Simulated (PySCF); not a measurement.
## Electronic structure of C2H10N2OSi2 in real space

```yaml
atoms:
  - { symbol: C, position_ang: [-1.8237, -0.6400, -0.7783] }
  - { symbol: C, position_ang: [-0.6457, 0.3231, -0.7386] }
  - { symbol: Si, position_ang: [-0.6966, 1.8285, 0.4548] }
  - { symbol: O, position_ang: [0.7249, 1.3013, 1.1078] }
  - { symbol: Si, position_ang: [0.9309, -0.1367, 0.2609] }
  - { symbol: N, position_ang: [0.7792, -1.6022, 1.1455] }
  - { symbol: N, position_ang: [2.5312, -0.1170, -0.3613] }
  - { symbol: H, position_ang: [-2.6797, -0.1837, -1.2753] }
  - { symbol: H, position_ang: [-1.5605, -1.5499, -1.3164] }
  - { symbol: H, position_ang: [-2.1300, -0.9210, 0.2268] }
  - { symbol: H, position_ang: [-0.4132, 0.6194, -1.7638] }
  - { symbol: H, position_ang: [-0.4882, 3.1439, -0.1336] }
  - { symbol: H, position_ang: [-1.7397, 1.7758, 1.4712] }
  - { symbol: H, position_ang: [1.5775, -1.8877, 1.6880] }
  - { symbol: H, position_ang: [-0.0623, -1.7358, 1.6814] }
  - { symbol: H, position_ang: [2.8426, -0.9295, -0.8638] }
  - { symbol: H, position_ang: [2.8462, 0.7236, -0.8152] }
```

Geometry: GFN2-xTB.

Computed with PBE0/pcSseg-1, SCF density, gas phase, non-relativistic in PySCF 2.14.0.

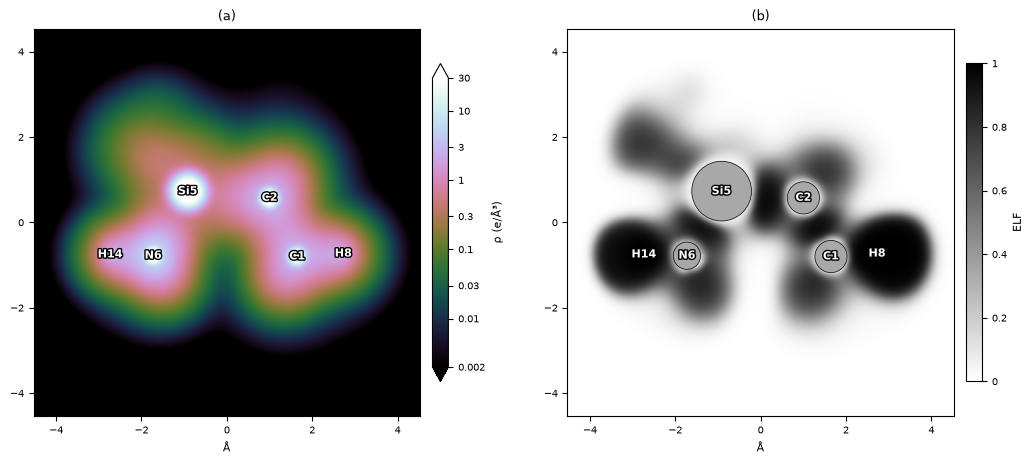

Figure 1. (a) electron density; (b) electron localisation function on the plane of atoms Si5, N6 and H14. Grey discs cover the atomic cores in the ELF map.

Q: What does the map show?

A: Atoms in the plane: C, Si, N and H.
C–C (1.52 Å): the density is about 1.6 e/Å³ at the midpoint; the ELF peaks at about 0.95 between the atoms; localised, covalent bonding.
Si–N (1.72 Å): ρ at the midpoint is about 1.1 e/Å³; the ELF peaks at about 0.90 between the atoms: a shared but strongly polarised pair.
C–Si (1.92 Å): ρ at the midpoint is about 0.9 e/Å³; the ELF peaks at about 0.95 between the atoms (a covalent bond).
N–H (1.01 Å): the density is about 2.8 e/Å³ at the midpoint; the ELF climbs to about 1 towards the hydrogen, as it does in any bond to H (an ordinary covalent bond to hydrogen).
C–H (1.09 Å): ρ is about 2 e/Å³ halfway; the ELF climbs to about 1 towards the hydrogen; an ordinary covalent bond to hydrogen.

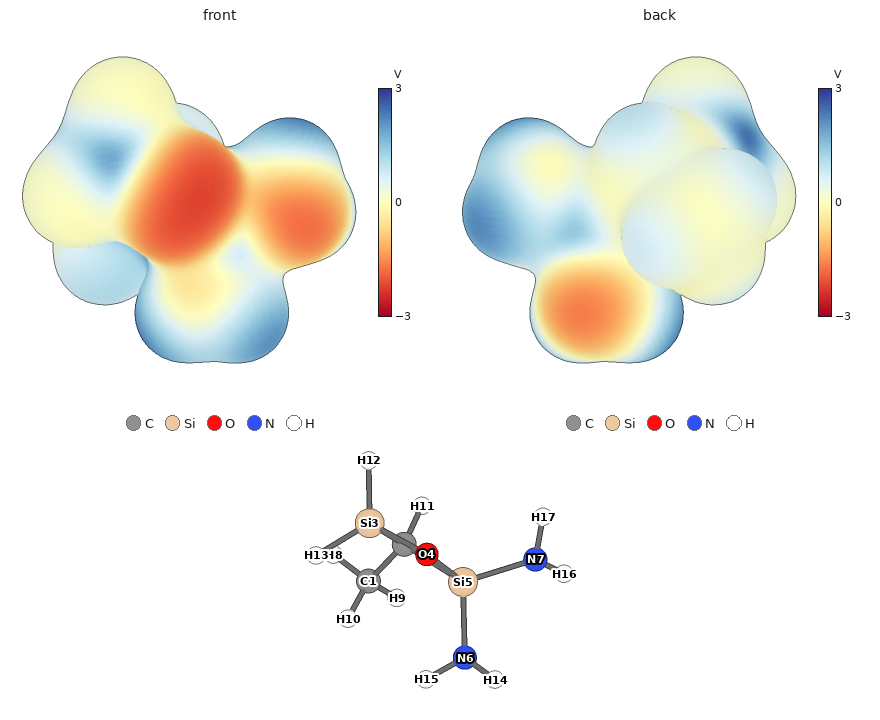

Figure 2. The electrostatic potential painted on the density surface at 0.004 e/bohr³, seen from the front and from behind; the colour scale runs from red (negative) to blue (positive). The bare structure is drawn below in the same view.

Q: Which sites attract a positive test charge, and which a negative one?

A: A positive charge is drawn to the negative regions and a negative charge to the positive ones. The most negative region (about −2.2 V) lies over O4, the most positive (about +2.2 V) over Si3, H15, H16 and H17. O4 is a likely acceptor of a hydrogen bond.

Q: How polar is the molecule by this calculation?

A: Its dipole moment is 1.68 D.

Timing: the PBE0/pcSseg-1 NMR shielding run behind this (17 atoms in its input) took 64 s on one thread of Arm Neoverse N1, with a peak memory of 0.83 GiB. The host was shared, so the time is rough.
